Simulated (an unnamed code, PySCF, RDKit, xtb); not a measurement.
**SiHBrOF2: from the formula to a structure**

Task: start from the formula SiHBrOF2, draw up candidate structures, narrow them down in stages, and characterise the one that lies lowest at 400 K.

Plan: many cheap relaxations first (GFN2-xTB), then density-functional screening, relaxation at B3LYP-D3(BJ)/def2-SVP, vibrations and a final energy. The numbers are computed, not measured.

## (1) Candidates

A program enumerates the bonding patterns with one Lewis structure each (two rings at most, one unusual centre or charged pair), with their diastereomers. O–O, O–halogen and N–halogen bonds and N–N–N chains are not drawn. That gives 1 candidate.

```
label         SMILES     spin
 c654  O[Si](F)(F)Br  singlet
```

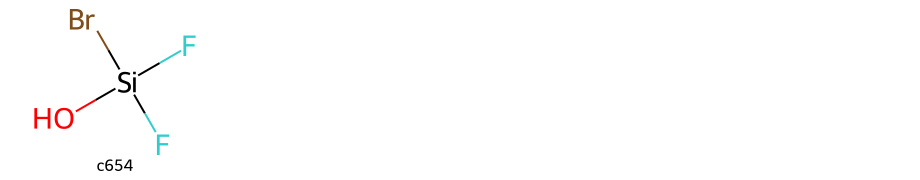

Structural formulas of the candidates.

Candidates are built by distance geometry, with a force field where one applies, in up to four conformers (letters a to d). 6 starts with atoms placed at random are added, to find patterns that the rules miss.

## (2) First filter: tight binding

All 7 starts are relaxed the same way. One of them, c396 (atoms placed at random), in full:

Input file start.xyz:

```xyz
6
c396
Br    -0.344520     1.881620     0.144930
F      0.711320     1.398120    -1.421830
F     -1.680190     0.512390    -1.100320
O     -1.045480    -1.167760     0.424540
Si    -0.529940    -1.455700    -0.997040
H      1.099730    -0.913130    -1.126420
```

Command:

```sh
$ xtb start.xyz --gfn 2 --opt
```

The program printed, shortened:

```text
* xtb version 6.7.1
[...]
          :  # basis functions                  33          :
[...]
          :  # electrons                        32          :
[...]
          :  Hamiltonian                  GFN2-xTB          :
[...]
          :  net charge                          0          :
          :  unpaired electrons                  0          :
[...]
   *** convergence criteria satisfied after 24 iterations ***
[...]
   *** GEOMETRY OPTIMIZATION CONVERGED AFTER 28 ITERATIONS ***
[...]
   *** convergence criteria satisfied after 3 iterations ***
[...]
         ::                     SUMMARY                     ::
         :::::::::::::::::::::::::::::::::::::::::::::::::::::
         :: total energy             -19.923853748978 Eh    ::
         :: gradient norm              0.000839162626 Eh/a0 ::
         :: HOMO-LUMO gap              2.529511907568 eV    ::
         ::.................................................::
         :: SCC energy               -19.988281565501 Eh    ::
         :: -> isotropic ES            0.045774892263 Eh    ::
         :: -> anisotropic ES          0.005988533826 Eh    ::
         :: -> anisotropic XC         -0.015084778448 Eh    ::
         :: -> dispersion             -0.003679835280 Eh    ::
         :: repulsion energy           0.064427816522 Eh    ::
         :: add. restraining           0.000000000000 Eh    ::
         :: total charge              -0.000000000000 e     ::
         :::::::::::::::::::::::::::::::::::::::::::::::::::::
[...]
        16        2.0000           -0.4653130             -12.6618 (HOMO)
        17                         -0.3723551             -10.1323 (LUMO)
[...]
     #   Z          covCN         q      C6AA      α(0)
     1  35 Br       0.834     0.144   180.833    21.681
     2   9 F        0.834    -0.146    10.692     3.863
     3   9 F        0.705    -0.233    11.594     4.020
     4   8 O        0.771    -0.327    20.307     6.040
     5  14 Si       2.401     0.560   173.679    28.712
     6   1 H        0.925     0.002     3.022     2.718
[...]
     #   Z sym  total        # sym  WBO       # sym  WBO       # sym  WBO
 ---------------------------------------------------------------------------
     1  35 Br   1.166 --     2 F    1.170
     2   9 F    1.172 --     1 Br   1.170
     3   9 F    1.249 --     5 Si   1.136
     4   8 O    2.359 --     5 Si   2.235
     5  14 Si   4.261 --     4 O    2.235     3 F    1.136     6 H    0.893
     6   1 H    1.000 --     5 Si   0.893
 ---------------------------------------------------------------------------
[...]
molecular dipole:
                 x           y           z       tot (Debye)
 q only:        0.509      -0.048       0.066
   full:        0.837       0.011      -0.739       2.839
molecular quadrupole (traceless):
[...]
          | TOTAL ENERGY              -19.923853748978 Eh   |
          | GRADIENT NORM               0.000839162626 Eh/α |
          | HOMO-LUMO GAP               2.529511907568 eV   |
           -------------------------------------------------
[...]
```

## (3) The minima found

6 of the 7 relaxations converged; 1 ended on a minimum already found. 5 distinct structures remain:

```
label             start           SMILES after     spin  energy (kcal/mol)        note
c654a  drawn and random          O[Si](F)(F)Br  singlet                0.0            
 c706            random          F.O=[Si](F)Br  singlet               47.8  fell apart
 c396            random           FBr.O=[SiH]F  singlet               89.8  fell apart
 c986            random  [F][Si][F].[OH][Br] ‡  singlet              112.6  fell apart
 c302            random  [FH].[F][Si][O][Br] ‡  singlet              118.8  fell apart
```

‡ marks the bonded skeleton alone, with all bonds drawn single: no Lewis structure was assigned that passes a check against the bond lengths.

## (4) Screening with a density functional

A choice of the minima (the low ones first, few conformers of a pattern, up to a cap) and the lowest that fell apart get a single point at r2SCAN-D4/def2-SVP on the tight-binding geometry, and one at HF/STO-3G for comparison. The lowest singlets are also tried as triplets at the same geometry (label ending in t). The first, c654a:

Input file input.yaml:

```yaml
crystal:
  periodic: [false, false, false]
  atoms:
    - {symbol: Br, position_ang: [1.649816, -1.463727, -0.992985]}
    - {symbol: F, position_ang: [1.016453, 1.069000, 0.661936]}
    - {symbol: F, position_ang: [-0.716012, -0.699214, 0.843128]}
    - {symbol: O, position_ang: [-0.515266, 0.611410, -1.440660]}
    - {symbol: Si, position_ang: [0.263202, -0.024017, -0.206547]}
    - {symbol: H, position_ang: [-1.191646, 1.279651, -1.378127]}
basis:
  gaussian: {orbitals: def2-SVP}
hamiltonian: {xc: r2scan, dispersion: d4}
scf: {lower_state_search: "off"}
```

Command:

```sh
$ dft run input.yaml --threads 1 --pin off --max-ram 2610MiB --events-out events.jsonl --progress --plain --runs-dir runs
```

The program printed, shortened:

```text
Warning: RAYON_NUM_THREADS=1 ignored (pool sized by the plan → 1); use --threads N
Functional definition: r2SCAN
  name "r2SCAN"
[...]
1038 factors; their error is unknown
[...]
mean field -85405.88786073 eV, -3138.6084886917 hartree, gradient 1.7e-6 eV, S^2 0.000000; 0 other end points of the search recorded, 0 dependent functions left out
reference -85405.88786774 eV, -3138.6084889493 hartree; 38, 38 occupied and 59, 59 virtual orbitals, 1038 factors
Total energy: -85405.92275822 eV, -3138.6097711510 hartree
Checks for a lower state left out: stability, starts, cluster_reference, orbital_swaps, neighbouring_geometries, increment
```

It took 4.5 s on 1 thread of Intel Xeon at 2.50GHz (Skylake/Cascade Lake), shared host.

Relative energies in kcal/mol, each column from its lowest structure that stays in one piece:

```
 label         SMILES     spin  GFN2-xTB  HF/STO-3G  r2SCAN-D4/def2-SVP
 c654a  O[Si](F)(F)Br  singlet       0.0        0.0                 0.0
  c706  F.O=[Si](F)Br  singlet      47.8       96.2                76.1
c654at  O[Si](F)(F)Br  triplet         –          –               182.5
```

## (5) Third filter: density-functional geometries

2 candidates are relaxed at B3LYP-D3(BJ)/def2-SVP (chosen among the lowest in one piece, with other spins of them); 1 did not finish. The first, c654a:

Input file input.yaml:

```yaml
basis:
  gaussian: {orbitals: def2-SVP}
crystal:
  periodic: [false, false, false]
  atoms:
    - symbol: Br
      position_ang: [1.649816, -1.463727, -0.992985]
    - symbol: F
      position_ang: [1.016453, 1.069000, 0.661936]
    - symbol: F
      position_ang: [-0.716012, -0.699214, 0.843128]
    - symbol: O
      position_ang: [-0.515266, 0.611410, -1.440660]
    - symbol: Si
      position_ang: [0.263202, -0.024017, -0.206547]
    - symbol: H
      position_ang: [-1.191646, 1.279651, -1.378127]
hamiltonian: {xc: {name: B3LYP}, dispersion: d3bj}
scf: {lower_state_search: "off"}
relax: {f_tol: 0.003}
```

Command:

```sh
$ dft run input.yaml --threads 1 --pin off --max-ram 2610MiB --events-out events.jsonl --progress --plain --runs-dir runs
```

The program printed, shortened:

```text
Warning: RAYON_NUM_THREADS=1 ignored (pool sized by the plan → 1); use --threads N
[...]
Functional definition: B3LYP
  name "B3LYP"
[...]
962 factors; integrals over basis functions are off by at most 3.1e-4 eV
[...]
mean field -85410.99858272 eV, -3138.7963042607 hartree, gradient 6.7e-6 eV, S^2 0.000000; 0 other end points of the search recorded, 0 dependent functions left out
[...]
reference -85410.99878810 eV, -3138.7963118084 hartree; 38, 38 occupied and 59, 59 virtual orbitals, 962 factors
relax step   1: F+E_penalty+E_count = -85411.23807369 eV  Δ(F+E_penalty+E_count) = +0.000e0 eV  max|allowed force component| = 1.148e0 eV/Å  Δτ_max = 0.0000 Å  (15 SCF iters, accepted)
[...]
relax step   6: F+E_penalty+E_count = -85411.31488516 eV  Δ(F+E_penalty+E_count) = -2.762e-3 eV  max|allowed force component| = 4.179e-2 eV/Å  Δτ_max = 0.0160 Å  (20 SCF iters, accepted)
[...]
relax step   7: F+E_penalty+E_count = -85411.31507812 eV  Δ(F+E_penalty+E_count) = -1.930e-4 eV  max|allowed force component| = 2.193e-3 eV/Å  Δτ_max = 0.0061 Å  (14 SCF iters, accepted)
Total energy: -85411.31528325 eV, -3138.8079427907 hartree
Atom 0 at     1.693060    -1.502771    -0.962594 Å, force    -0.000277     0.000278     0.000282 eV/Å
Atom 1 at     1.033319     1.103393     0.632647 Å, force    -0.000183    -0.001091    -0.000615 eV/Å
Atom 2 at    -0.752748    -0.719741     0.819906 Å, force     0.001062     0.000126    -0.000791 eV/Å
Atom 3 at    -0.531052     0.622871    -1.480042 Å, force    -0.002124     0.001971    -0.000541 eV/Å
Atom 4 at     0.265388    -0.027388    -0.214771 Å, force    -0.000214     0.000437     0.002193 eV/Å
Atom 5 at    -1.201420     1.296739    -1.308402 Å, force     0.001736    -0.001721    -0.000528 eV/Å
Dipole moment:    -0.235848     0.217250    -0.132627 e Å
Checks for a lower state left out: stability, starts, cluster_reference, orbital_swaps, neighbouring_geometries, increment
```

It took 51 s on 1 thread of Intel Xeon at 2.50GHz (Skylake/Cascade Lake), shared host.

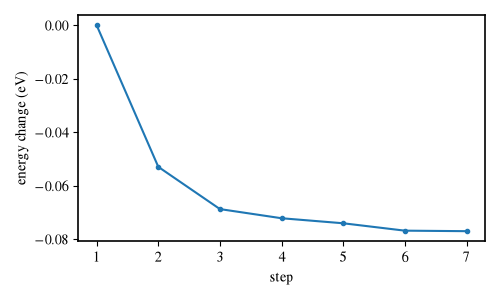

Energy along the run, all evaluated steps.

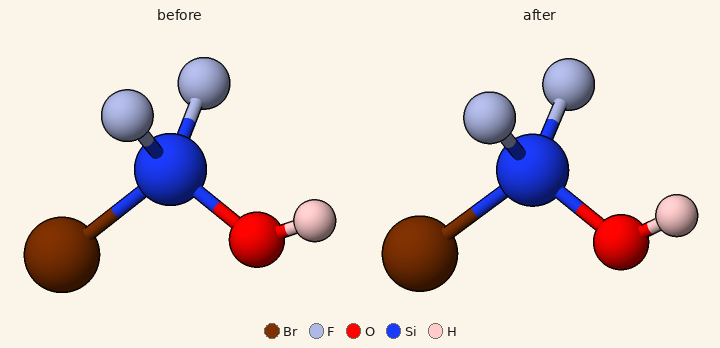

Before and after, at one scale.

After the run. Bond lengths: Br1–Si5 2.185 Å, F2–Si5 1.608 Å, F3–Si5 1.608 Å, O4–Si5 1.630 Å, O4–H6 0.966 Å. Angles: Br1–Si5–F2 110.1°, Br1–Si5–F3 110.1°, Br1–Si5–O4 108.8°, F2–Si5–F3 105.4°, F2–Si5–O4 111.2°, F3–Si5–O4 111.2°, Si5–O4–H6 118.6°.

## (6) After refinement

```
label     spin  r2SCAN-D4/def2-SVP (kcal/mol)  B3LYP-D3(BJ)/def2-SVP, relaxed (kcal/mol)  time
c654a  singlet                            0.0                                        0.0  51 s
```

## (7) Are they minima? Harmonic frequencies

The lowest few in one piece go on as finalists. Harmonic vibrations at B3LYP-D3(BJ)/def2-SVP test each finalist and give the zero-point energy and the thermal terms. The first, c654a:

Input file input.yaml:

```yaml
crystal:
  periodic: [false, false, false]
  atoms:
    - {symbol: Br, position_ang: [1.693060, -1.502771, -0.962594]}
    - {symbol: F, position_ang: [1.033319, 1.103393, 0.632647]}
    - {symbol: F, position_ang: [-0.752748, -0.719741, 0.819906]}
    - {symbol: O, position_ang: [-0.531052, 0.622871, -1.480042]}
    - {symbol: Si, position_ang: [0.265388, -0.027388, -0.214771]}
    - {symbol: H, position_ang: [-1.201420, 1.296739, -1.308402]}
basis:
  gaussian:
    orbitals: def2-SVP
total_charge: 0
hamiltonian:
  xc: {name: B3LYP}
  dispersion: d3bj
scf:
  lower_state_search: "off"
phonons: {}
```

Command:

```sh
$ dft run input.yaml --threads 1 --pin off --max-ram 2610MiB --events-out events.jsonl --progress --plain --runs-dir runs
```

The program printed, shortened:

```text
Warning: RAYON_NUM_THREADS=1 ignored (pool sized by the plan → 1); use --threads N
[... 2 set-up lines as earlier in the session ...]
[...]
961 factors; integrals over basis functions are off by at most 2.9e-4 eV
[...]
mean field -85411.07807265 eV, -3138.7992254618 hartree, gradient 6.8e-6 eV, S^2 0.000000; 0 other end points of the search recorded, 0 dependent functions left out
[...]
reference -85411.07827798 eV, -3138.7992330074 hartree; 38, 38 occupied and 59, 59 virtual orbitals, 961 factors
[...]
961 factors; integrals over basis functions are off by at most 2.9e-4 eV
mean field -85411.07810982 eV, -3138.7992268279 hartree, gradient 2.3e-6 eV, S^2 0.000000; 0 other end points of the search recorded, 0 dependent functions left out
[...]
reference -85411.07831518 eV, -3138.7992343746 hartree; 38, 38 occupied and 59, 59 virtual orbitals, 961 factors
[...]
reference -85411.07828199 eV, -3138.7992331548 hartree; 38, 38 occupied and 59, 59 virtual orbitals, 961 factors
Total energy: -85411.31527781 eV, -3138.8079425906 hartree
Atom 0 at     1.693060    -1.502771    -0.962594 Å, force    -0.000276     0.000278     0.000273 eV/Å
Atom 1 at     1.033319     1.103393     0.632647 Å, force    -0.000172    -0.001079    -0.000629 eV/Å
Atom 2 at    -0.752748    -0.719741     0.819906 Å, force     0.001036     0.000107    -0.000788 eV/Å
Atom 3 at    -0.531052     0.622871    -1.480042 Å, force    -0.002149     0.001999    -0.000517 eV/Å
Atom 4 at     0.265388    -0.027388    -0.214771 Å, force    -0.000200     0.000441     0.002209 eV/Å
Atom 5 at    -1.201420     1.296739    -1.308402 Å, force     0.001761    -0.001747    -0.000548 eV/Å
Dipole moment:    -0.235849     0.217250    -0.132626 e Å
Vibrations: 126.76 194.97 210.74 273.52 330.35 335.89 479.80 757.93 871.71 967.27 1004.42 3862.88 cm⁻¹, zero-point energy 0.583732 eV
Checks for a lower state left out: stability, starts, cluster_reference, orbital_swaps, neighbouring_geometries, increment
```

It took 3.3 min on 1 thread of Intel Xeon at 2.50GHz (Skylake/Cascade Lake), shared host.

## (8) Thermal terms of the finalists

At 400 K and 1 atm, ideal gas, rigid rotor and harmonic oscillator:

```
label         SMILES     spin  point group  lowest mode (cm⁻¹)  zero-point (kcal/mol)  G − E (kcal/mol)
c654a  O[Si](F)(F)Br  singlet           Cs                 127                   13.5             -15.0
```

## (9) Energies at the top level

Single points at CCSD(T)/def2-SVP + MP2/def2-TZVPP - MP2/def2-SVP on the refined geometries decide the order.

c654a, CCSD(T)/def2-SVP:

Input file input.yaml:

```yaml
crystal:
  periodic: [false, false, false]
  atoms:
    - symbol: Br
      position_ang: [1.693060, -1.502771, -0.962594]
    - symbol: F
      position_ang: [1.033319, 1.103393, 0.632647]
    - symbol: F
      position_ang: [-0.752748, -0.719741, 0.819906]
    - symbol: O
      position_ang: [-0.531052, 0.622871, -1.480042]
    - symbol: Si
      position_ang: [0.265388, -0.027388, -0.214771]
    - symbol: H
      position_ang: [-1.201420, 1.296739, -1.308402]
basis:
  gaussian:
    orbitals: def2-SVP
correlation:
  method: ccsd_t
  frozen_orbitals: {Br: 9, H: 0, O: 1, Si: 5, F: 1}
```

Command:

```sh
$ dft run input.yaml --threads 1 --pin off --max-ram 2610MiB --events-out events.jsonl --progress --plain --runs-dir runs
```

The program printed, shortened:

```text
Warning: RAYON_NUM_THREADS=1 ignored (pool sized by the plan → 1); use --threads N
Functional definition: HF
  name "HF"
[...]
907 factors; integrals over basis functions are off by at most 6.2e-4 eV
[...]
mean field -85315.06262374 eV, -3135.2707227960 hartree, gradient 6.0e-6 eV, S^2 0.000000; 0 other end points of the search recorded, 0 dependent functions left out
17 core orbitals not correlated: weight in the atoms' cores, before any rotation towards them, 1.000 or more for the frozen orbitals, at most 0.000 for the correlated occupied ones
reference -85315.06262374 eV, -3135.2707227960 hartree; 21, 21 occupied and 59, 59 virtual orbitals, 907 factors
second order -23.78322332 eV of doubles, -0.00000000 eV of singles
cycle   1  -23.54408302 eV  change    2.4e-1 eV  update   9.6e-2
[...]
cycle   8  -24.06385596 eV  change    4.2e-5 eV  update   1.9e-5
perturbative correction -0.44074451 eV, -0.0161970620 hartree
Total energy: -85339.56722421 eV, -3136.1712502533 hartree
```

It took 26 s on 1 thread of Intel Xeon at 2.50GHz (Skylake/Cascade Lake), shared host.

## (10) c654a at MP2/def2-TZVPP

input.yaml, as its differences from that of step 9:

```diff
@@ -1 +1,4 @@
+basis:
+  gaussian:
+    orbitals: def2-TZVPP
 crystal:
@@ -15,7 +18,7 @@
       position_ang: [-1.201420, 1.296739, -1.308402]
-basis:
-  gaussian:
-    orbitals: def2-SVP
+magnetization:
+  spin_polarized: false
+  initial_magnetization: 0
 correlation:
-  method: ccsd_t
+  method: mp2
   frozen_orbitals: {Br: 9, H: 0, O: 1, Si: 5, F: 1}
```

Command:

```sh
$ dft run input.yaml --threads 1 --pin off --max-ram 2610MiB --events-out events.jsonl --progress --plain --runs-dir runs
```

The program printed:

```text
Warning: RAYON_NUM_THREADS=1 ignored (pool sized by the plan → 1); use --threads N
[... 2 set-up lines as earlier in the session ...]
  exchange = exact_x
  correlation = 0
1273 factors; integrals over basis functions are off by at most 6.9e-4 eV
mean field evaluation 1: about -85332.7938 eV, gradient 4.7e1 eV
mean field evaluation 2: about -85333.0137 eV, gradient 4.8e1 eV
mean field evaluation 4: about -85336.5951 eV, gradient 2.3e0 eV
mean field evaluation 8: about -85336.6400 eV, gradient 1.9e-1 eV
mean field -85336.64009645 eV, -3136.0636802925 hartree, gradient 4.7e-6 eV, S^2 0.000000; 0 other end points of the search recorded, 0 dependent functions left out
17 core orbitals not correlated: weight in the atoms' cores, before any rotation towards them, 1.000 or more for the frozen orbitals, at most 0.000 for the correlated occupied ones
reference -85336.64009645 eV, -3136.0636802925 hartree; 21, 21 occupied and 159, 159 virtual orbitals, 1273 factors
second order -30.56552095 eV of doubles, -0.00000000 eV of singles
Total energy: -85367.20561741 eV, -3137.1869424695 hartree
```

Wall time 16 s (1 thread of Intel Xeon at 2.50GHz (Skylake/Cascade Lake), shared host).

## (11) Free energies and the winner

Energies in kcal/mol from c654a; G adds the thermal terms to the CCSD(T)/def2-SVP + MP2/def2-TZVPP - MP2/def2-SVP energy. The columns left of the relaxed level are at the tight-binding geometries.

```
label         SMILES     spin  GFN2-xTB  HF/STO-3G  r2SCAN-D4/def2-SVP  B3LYP-D3(BJ)/def2-SVP  HF/def2-SVP  MP2/def2-SVP  CCSD(T)/def2-SVP + MP2/def2-TZVPP - MP2/def2-SVP    G  share at equilibrium     T1
c654a  O[Si](F)(F)Br  singlet       0.0        0.0                 0.0                    0.0          0.0           0.0                                               0.0  0.0               100.0 %  0.010
```

Lowest found: c654a, `O[Si](F)(F)Br`, a singlet of point group Cs. Bond lengths: Br1–Si5 2.185 Å, F2–Si5 1.608 Å, F3–Si5 1.608 Å, O4–Si5 1.630 Å, O4–H6 0.966 Å. Angles: Br1–Si5–F2 110.1°, Br1–Si5–F3 110.1°, Br1–Si5–O4 108.8°, F2–Si5–F3 105.4°, F2–Si5–O4 111.2°, F3–Si5–O4 111.2°, Si5–O4–H6 118.6°.

```xyz
6

Br    1.6931   -1.5028   -0.9626
F     1.0333    1.1034    0.6326
F    -0.7527   -0.7197    0.8199
O    -0.5311    0.6229   -1.4800
Si    0.2654   -0.0274   -0.2148
H    -1.2014    1.2967   -1.3084
```

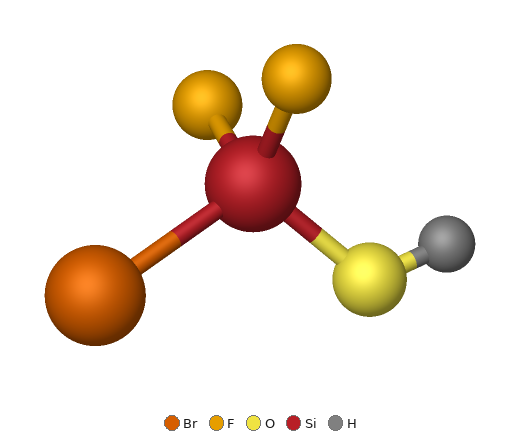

The lowest structure found, seen from a chosen angle (bromine orange, fluorine amber, oxygen yellow, silicon red, hydrogen grey).

## (12) Density, orbitals and dipole (PBE0/def2-TZVPD)

Input file input.yaml:

```yaml
crystal:
  periodic: [false, false, false]
  atoms:
    - {symbol: Br, position_ang: [1.693060, -1.502771, -0.962594]}
    - {symbol: F, position_ang: [1.033319, 1.103393, 0.632647]}
    - {symbol: F, position_ang: [-0.752748, -0.719741, 0.819906]}
    - {symbol: O, position_ang: [-0.531052, 0.622871, -1.480042]}
    - {symbol: Si, position_ang: [0.265388, -0.027388, -0.214771]}
    - {symbol: H, position_ang: [-1.201420, 1.296739, -1.308402]}
basis:
  gaussian: {orbitals: def2-TZVPD}
hamiltonian: {xc: pbe0}
output: {forces: true, orbitals: {seedname: orbitals}}
```

Command:

```sh
$ dft run input.yaml --threads 1 --pin off --max-ram 2610MiB --events-out events.jsonl --progress --plain --runs-dir runs
```

The program printed, shortened:

```text
Warning: RAYON_NUM_THREADS=1 ignored (pool sized by the plan → 1); use --threads N
Functional definition: PBE0
  name "PBE0"
[...]
1397 factors; their error is unknown
[...]
mean field -85412.54986837 eV, -3138.8533129568 hartree, gradient 4.4e-5 eV, S^2 0.000000; 0 other end points of the search recorded, 0 dependent functions left out
[...]
reference -85412.54991671 eV, -3138.8533147335 hartree; 38, 38 occupied and 191, 191 virtual orbitals, 1397 factors
Total energy: -85412.54991671 eV, -3138.8533147335 hartree
Atom 0 at     1.693060    -1.502771    -0.962594 Å, force    -0.232844     0.240703     0.122874 eV/Å
Atom 1 at     1.033319     1.103393     0.632647 Å, force    -0.506097    -0.766977    -0.566979 eV/Å
Atom 2 at    -0.752748    -0.719741     0.819906 Å, force     0.691763     0.455704    -0.692570 eV/Å
Atom 3 at    -0.531052     0.622871    -1.480042 Å, force     0.175128    -0.110947     0.591649 eV/Å
Atom 4 at     0.265388    -0.027388    -0.214771 Å, force    -0.331523     0.383783     0.574235 eV/Å
Atom 5 at    -1.201420     1.296739    -1.308402 Å, force     0.203573    -0.202266    -0.029209 eV/Å
Dipole moment:    -0.202151     0.182828    -0.146492 e Å
```

Wall time 30 s (1 thread of Intel Xeon at 2.50GHz (Skylake/Cascade Lake), shared host); peak memory 0.68 GiB.

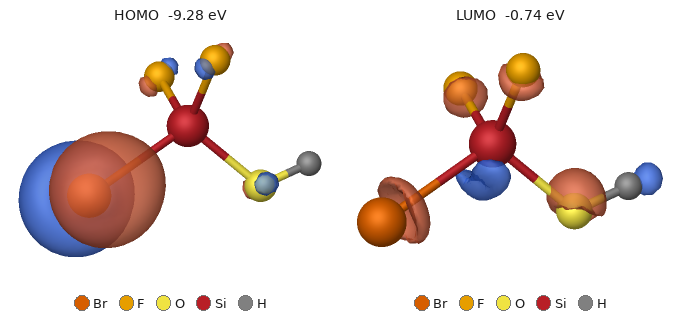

Frontier orbitals of this run, surfaces at ±0.2 Å^-3/2.

(Continued in part 2 of 2.)
